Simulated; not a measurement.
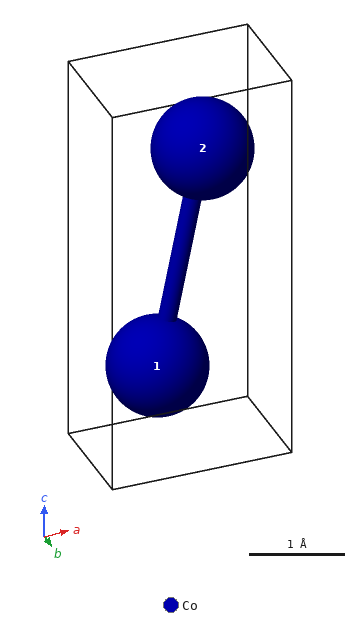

**Figure 1.** The structure as given in the input (ball-and-stick view of the cell of the calculation, seen at an oblique angle; atoms are numbered from 1 in the order of the input). Near neighbours in the crystal (not all of them lie inside the picture): Co has 12 Co at 2.48 to 2.49 Å.

# Geometry relaxation, with input and output: Co (part 1 of 2)

The run: geometry relaxation of Co (2 atoms in the cell). Method and program: DFT, PBE, PAW with the program's default frozen-core files, scalar-relativistic, spin-polarised.

The structure was built on a prototype by a generator; it need not be a known phase. It belongs to a series of runs on one base structure; here: bulk cell relaxed. Figures and captions count atoms from 1; the log counts them from 0 in places.

### Input
```yaml
crystal:
  lattice:
    - [2.4911007134, 0.0, 0.0]
    - [-1.2455503567, 2.1573565012, 0.0]
    - [0.0, 0.0, 4.0355831558]
  atoms:
    - { symbol: Co, position: [0.3333333333, 0.6666666667, 0.25], spin: 1.7 }
    - { symbol: Co, position: [0.6666666667, 0.3333333333, 0.75], spin: 1.7 }
magnetization:
  spin_polarized: true
kpoints:
  mp_grid: { grid: [20, 20, 11] }
scf:
  occupations: { method: fermi_dirac, width: 0.1 }
hamiltonian:
  xc: pbe
  pseudopotentials: { kind: paw }
output:
  forces: true
  stress: true
relax:
  f_tol: 0.005
  max_steps: 40
  cell: {}
```

Machine: 4 threads of Arm Neoverse V1, 24 GiB of memory available, shared host.

Launch command:
```bash
dft run input.yaml --threads 4 --pin off --max-ram 12288MiB --backend cpu --events-out ev --progress --plain --runs-dir out
```

### What the program printed
```
Engine: dft, aarch64-unknown-linux-gnu
Pseudopotentials: kind: paw
Pseudopotential: Co, paw, valence charge 17, recommended cutoff 420 eV (normal), Co.paw
Functional definition: PBE
  parameter kappa = 0.804
  parameter beta = 0.06672455060314922
  exchange = pbe_x(kappa = kappa, mu = beta*pi^2/3)
  correlation = pbe_c(beta = beta)
Crystal: 2 atoms, lattice volume = 21.688 Å³
Basis set: ecut = 420 eV, 391 PW (Γ), exchange–correlation on 36×36×54 points (8 copies of the dense FFT grid, shifted against one another)
Bands: 23, of which v1, the nominal top of the filled ones, is band 17 counted from 1 (16 counted from 0)
Symmetry: 24 space group operations
Space group: P63/mmc (ITA 194), of the structure as read, at distance tolerance 2.8e-5 Å
Magnetic group: BNS 194.263 (UNI 1493), of the structure as read, at distance tolerance 2.8e-5 Å
k-points: 264 of 4400
Non-local potential: Co, projectors of the file, l = 0: 3, l = 1: 2, l = 2: 3, l = 3: 1
PAW form: soft (Blöchl's): semilocal exchange-correlation on the pseudo side does not see the compensation charge
PAW one-centre angular grid: Co, 590 points (default); XC on 64 Gauss nodes
Initial density: superposition of atomic densities (chi_scale 0.1, normalization cell)
Starting moments: Σ|m| = 3.4 μB on 2 of 2 sites
Initial wavefunctions: pseudopotential atomic-orbital guess
Functional: x = pbe(κ = 0.804, μ = 0.2195149727645171), c = pbe(β = 0.06672455060314922)
SCF iter   1: F=—  HF=-10251.700217 eV  |F-HF|=—  |Δ(HF+E_count)|=         —  Δρ=1.02e-1 (↑3.61e-2 ↓1.02e-1)  dr2=2.37e0  dr2_m=2.21e-1  M=3.253 μB ∫|m|=3.385 μB  β_m=0.30  ethr=3.10e-3  ⟨swp⟩=4.8  Hψ=44476  notcnv=0
Mixer restart at iter 1: flushing history
preconditioner: auto → none  [metal: Δε(μ)=0.003 eV  Ē_g=9.088 eV  σ=0.100 eV  W_gap=0.01  n_scr=8 (ndim 8)  ℏωp=33.8 eV  f_vac=0.000  D(μ)=2.08/eV (n_scr^D=22)  sad-step TF]
SCF iter   2: F=—  HF=-10250.973126 eV  |F-HF|=—  |Δ(HF+E_count)|=   7.27e-1  Δρ=4.52e-2 (↑2.09e-2 ↓4.52e-2)  dr2=1.50e-1  dr2_m=2.02e-1  M=3.298 μB ∫|m|=3.471 μB  β_m=0.37  ethr=3.10e-3  ⟨swp⟩=2.6  Hψ=23194  notcnv=0  defer=50
SCF iter   3: F=—  HF=-10251.619631 eV  |F-HF|=—  |Δ(HF+E_count)|=         —  Δρ=3.09e-2 (↑3.09e-2 ↓2.01e-2)  dr2=1.16e-2  dr2_m=1.26e-1  M=3.345 μB ∫|m|=3.577 μB  β_m=0.37  ethr=4.42e-4  ⟨swp⟩=2.1  Hψ=15659  notcnv=0  defer=50
Mixer restart at iter 3: flushing history
SCF iter   4: F=—  HF=-10251.956682 eV  |F-HF|=—  |Δ(HF+E_count)|=   3.37e-1  Δρ=1.98e-2 (↑1.98e-2 ↓9.80e-3)  dr2=1.09e-2  dr2_m=4.29e-2  M=3.305 μB ∫|m|=3.563 μB  β_m=0.64  ethr=3.42e-5  ⟨swp⟩=2.5  Hψ=24122  notcnv=0  defer=50
SCF iter   5: F=—  HF=-10252.312801 eV  |F-HF|=—  |Δ(HF+E_count)|=   3.56e-1  Δρ=2.18e-3 (↑2.18e-3 ↓2.09e-3)  dr2=2.00e-3  dr2_m=3.49e-4  M=3.231 μB ∫|m|=3.543 μB  β_m=0.82  ethr=3.21e-5  ⟨swp⟩=2.0  Hψ=24934  notcnv=0  defer=50
SCF iter   6: F=—  HF=-10252.333671 eV  |F-HF|=—  |Δ(HF+E_count)|=   2.09e-2  Δρ=4.81e-3 (↑4.71e-3 ↓4.81e-3)  dr2=1.10e-2  dr2_m=2.83e-5  M=3.215 μB ∫|m|=3.540 μB  β_m=0.53  ethr=5.89e-6  ⟨swp⟩=2.2  Hψ=23212  notcnv=0  defer=50
SCF iter   7: F=—  HF=-10252.333095 eV  |F-HF|=—  |Δ(HF+E_count)|=   5.76e-4  Δρ=8.45e-4 (↑6.30e-4 ↓8.45e-4)  dr2=2.65e-4  dr2_m=1.61e-5  M=3.213 μB ∫|m|=3.539 μB  β_m=0.77  ethr=5.89e-6  ⟨swp⟩=2.0  Hψ=21944  notcnv=0  defer=50
SCF iter   8: F=—  HF=-10252.333662 eV  |F-HF|=—  |Δ(HF+E_count)|=   5.67e-4  Δρ=5.22e-4 (↑3.94e-4 ↓5.22e-4)  dr2=1.08e-4  dr2_m=3.27e-6  M=3.211 μB ∫|m|=3.539 μB  β_m=0.88  ethr=7.79e-7  ⟨swp⟩=2.1  Hψ=16667  notcnv=0  defer=50
SCF iter   9: F=—  HF=-10252.333770 eV  |F-HF|=—  |Δ(HF+E_count)|=   1.08e-4  Δρ=9.34e-6 (↑7.69e-6 ↓9.34e-6)  dr2=3.93e-9  dr2_m=9.76e-9  M=3.209 μB ∫|m|=3.538 μB  β_m=0.94  ethr=3.17e-7  ⟨swp⟩=2.1  Hψ=17408  notcnv=0  defer=50
SCF iter  10: F=-10252.333770 eV  HF=-10252.333770 eV  |F-HF|=2.57e-8  |Δ(HF+E_count)|=   4.80e-7  Δρ=1.01e-5 (↑9.96e-6 ↓1.01e-5)  dr2=3.28e-8  dr2_m=1.76e-10  M=3.209 μB ∫|m|=3.538 μB  ethr=1.16e-11  ⟨swp⟩=1.9  Hψ=44444  notcnv=0
SCF 1 converged in 10 iterations: F = -10252.333770 eV  dr2 = 3.28e-8
  greatest PAW one-centre occupation: 1.001 electrons in one spin orbital (limit 2), on the Co atom at site 1 (counted from 0), in its partial waves of l = 1
relax step   1: F+E_penalty+E_count = -10252.33377011 eV  Δ(F+E_penalty+E_count) = +0.000e0 eV  max|allowed force component| = 2.776e-17 eV/Å  Δτ_max = 0.0000 Å  P = +0.409 GPa  Ω = 21.688 Å³  (10 SCF iters, dr2 threshold 1.00e-7 eV, accepted)
Crystal: 2 atoms, lattice volume = 21.710 Å³
Basis set: ecut = 420 eV, 403 PW (Γ), exchange–correlation on 36×36×54 points (8 copies of the dense FFT grid, shifted against one another)
Initial density: handed on by an earlier stage of this run
Starting moments: Σ|m| = 3.4 μB on 2 of 2 sites; this step starts from the density that it was given
Initial wavefunctions: those handed on with the density
iter 1 solved again at ethr=4.65e-8 eV; its pass at ethr=3.10e-3 eV (dr2=1.58e-5 eV) is discarded
SCF iter   1: F=—  HF=-10252.333791 eV  |F-HF|=—  |Δ(HF+E_count)|=         —  Δρ=2.28e-4 (↑2.28e-4 ↓1.50e-4)  dr2=1.91e-5  dr2_m=4.87e-7  M=3.210 μB ∫|m|=3.540 μB  β_m=0.65  ethr=4.65e-8  ⟨swp⟩=2.3  Hψ=56018  notcnv=0
preconditioner: auto → none  [metal: Δε(μ)=0.005 eV  Ē_g=9.509 eV  σ=0.100 eV  W_gap=0.01  n_scr=2 (ndim 8)  ℏωp=33.8 eV  f_vac=0.000  D(μ)=1.75/eV (n_scr^D=22)]
SCF iter   2: F=—  HF=-10252.333790 eV  |F-HF|=—  |Δ(HF+E_count)|=   7.42e-7  Δρ=2.89e-4 (↑2.89e-4 ↓2.38e-4)  dr2=2.88e-5  dr2_m=1.39e-7  M=3.210 μB ∫|m|=3.539 μB  β_m=0.30  ethr=4.65e-8  ⟨swp⟩=2.0  Hψ=21516  notcnv=0
SCF iter   3: F=—  HF=-10252.333784 eV  |F-HF|=—  |Δ(HF+E_count)|=   6.52e-6  Δρ=3.63e-5 (↑2.23e-5 ↓3.63e-5)  dr2=1.05e-7  dr2_m=7.14e-8  M=3.210 μB ∫|m|=3.539 μB  β_m=0.57  ethr=4.65e-8  ⟨swp⟩=3.0  Hψ=22818  notcnv=0
SCF iter   4: F=—  HF=-10252.333787 eV  |F-HF|=—  |Δ(HF+E_count)|=   3.10e-6  Δρ=3.90e-5 (↑1.32e-5 ↓3.90e-5)  dr2=3.32e-7  dr2_m=4.20e-8  M=3.210 μB ∫|m|=3.540 μB  β_m=0.57  ethr=3.08e-10  ⟨swp⟩=2.0  Hψ=21644  notcnv=0
SCF iter   5: F=—  HF=-10252.333788 eV  |F-HF|=—  |Δ(HF+E_count)|=   1.23e-6  Δρ=2.93e-5 (↑2.93e-5 ↓2.00e-5)  dr2=2.55e-7  dr2_m=6.29e-9  M=3.210 μB ∫|m|=3.540 μB  β_m=0.66  ethr=3.08e-10  ⟨swp⟩=3.1  Hψ=23991  notcnv=0
SCF iter   6: F=—  HF=-10252.333788 eV  |F-HF|=—  |Δ(HF+E_count)|=   2.41e-7  Δρ=1.72e-5 (↑1.72e-5 ↓1.30e-5)  dr2=1.03e-7  dr2_m=1.21e-9  M=3.210 μB ∫|m|=3.540 μB  β_m=0.83  ethr=3.08e-10  ⟨swp⟩=2.1  Hψ=17288  notcnv=0
SCF iter   7: F=-10252.333789 eV  HF=-10252.333789 eV  |F-HF|=1.81e-8  |Δ(HF+E_count)|=   8.19e-8  Δρ=7.58e-6 (↑5.93e-6 ↓7.58e-6)  dr2=2.32e-8  dr2_m=1.97e-10  M=3.210 μB ∫|m|=3.540 μB  ethr=3.02e-10  ⟨swp⟩=2.0  Hψ=37505  notcnv=0
SCF 2 converged in 7 iterations: F = -10252.333789 eV  dr2 = 2.32e-8
relax step   2: F+E_penalty+E_count = -10252.33378853 eV  Δ(F+E_penalty+E_count) = -1.842e-5 eV  max|allowed force component| = 2.313e-18 eV/Å  Δτ_max = 0.0000 Å  P = +0.189 GPa  Ω = 21.710 Å³  energy of the carried Pulay correction = -2.493e-5 eV  (7 SCF iters, dr2 threshold 2.00e-7 eV, accepted)
Crystal: 2 atoms, lattice volume = 21.729 Å³
iter 1 solved again at ethr=3.72e-8 eV; its pass at ethr=3.10e-3 eV (dr2=1.26e-5 eV) is discarded
SCF iter   1: F=—  HF=-10252.333782 eV  |F-HF|=—  |Δ(HF+E_count)|=         —  Δρ=2.04e-4 (↑2.04e-4 ↓1.36e-4)  dr2=1.52e-5  dr2_m=3.63e-7  M=3.211 μB ∫|m|=3.541 μB  β_m=0.65  ethr=3.72e-8  ⟨swp⟩=2.3  Hψ=55992  notcnv=0
preconditioner: auto → none  [metal: Δε(μ)=0.005 eV  Ē_g=9.502 eV  σ=0.100 eV  W_gap=0.01  n_scr=2 (ndim 8)  ℏωp=33.8 eV  f_vac=0.000  D(μ)=1.75/eV (n_scr^D=22)]
SCF iter   2: F=—  HF=-10252.333781 eV  |F-HF|=—  |Δ(HF+E_count)|=   6.32e-7  Δρ=2.55e-4 (↑2.55e-4 ↓2.09e-4)  dr2=2.23e-5  dr2_m=1.17e-7  M=3.211 μB ∫|m|=3.541 μB  β_m=0.30  ethr=3.72e-8  ⟨swp⟩=2.0  Hψ=21519  notcnv=0
SCF iter   3: F=—  HF=-10252.333776 eV  |F-HF|=—  |Δ(HF+E_count)|=   5.22e-6  Δρ=2.92e-5 (↑1.83e-5 ↓2.92e-5)  dr2=7.20e-8  dr2_m=4.88e-8  M=3.211 μB ∫|m|=3.541 μB  β_m=0.56  ethr=3.72e-8  ⟨swp⟩=2.9  Hψ=22657  notcnv=0
SCF iter   4: F=—  HF=-10252.333778 eV  |F-HF|=—  |Δ(HF+E_count)|=   2.04e-6  Δρ=3.19e-5 (↑1.04e-5 ↓3.19e-5)  dr2=2.16e-7  dr2_m=2.95e-8  M=3.211 μB ∫|m|=3.541 μB  β_m=0.56  ethr=2.12e-10  ⟨swp⟩=2.0  Hψ=21649  notcnv=0
SCF iter   5: F=—  HF=-10252.333779 eV  |F-HF|=—  |Δ(HF+E_count)|=   9.09e-7  Δρ=2.31e-5 (↑2.31e-5 ↓1.47e-5)  dr2=1.48e-7  dr2_m=4.84e-9  M=3.211 μB ∫|m|=3.542 μB  β_m=0.63  ethr=2.12e-10  ⟨swp⟩=3.0  Hψ=23752  notcnv=0
SCF iter   6: F=—  HF=-10252.333779 eV  |F-HF|=—  |Δ(HF+E_count)|=   1.26e-7  Δρ=1.34e-5 (↑1.34e-5 ↓9.59e-6)  dr2=5.87e-8  dr2_m=9.84e-10  M=3.211 μB ∫|m|=3.542 μB  β_m=0.82  ethr=2.12e-10  ⟨swp⟩=2.0  Hψ=16719  notcnv=0
SCF iter   7: F=-10252.333779 eV  HF=-10252.333779 eV  |F-HF|=9.46e-9  |Δ(HF+E_count)|=   4.72e-8  Δρ=5.42e-6 (↑4.34e-6 ↓5.42e-6)  dr2=1.21e-8  dr2_m=9.18e-11  M=3.211 μB ∫|m|=3.541 μB  ethr=1.73e-10  ⟨swp⟩=2.0  Hψ=37695  notcnv=0
SCF 3 converged in 7 iterations: F = -10252.333779 eV  dr2 = 1.21e-8
relax step   3: F+E_penalty+E_count = -10252.33377879 eV  Δ(F+E_penalty+E_count) = +9.742e-6 eV  max|allowed force component| = 1.850e-17 eV/Å  Δτ_max = 0.0000 Å  P = -0.002 GPa  Ω = 21.729 Å³  energy of the carried Pulay correction = -4.637e-5 eV  (7 SCF iters, dr2 threshold 1.13e-7 eV, accepted)
Initial wavefunctions: pseudopotential atomic-orbital guess (no wavefunctions were taken with the density)
iter 1 solved again at ethr=5.27e-9 eV; its pass at ethr=3.10e-3 eV (dr2=1.79e-6 eV) is discarded
```

Run time: the run behind this (2 atoms in its input) took 17 s (wall time) on 4 threads of Arm Neoverse V1. The machine was shared, so the time is rough. The program was a development build.
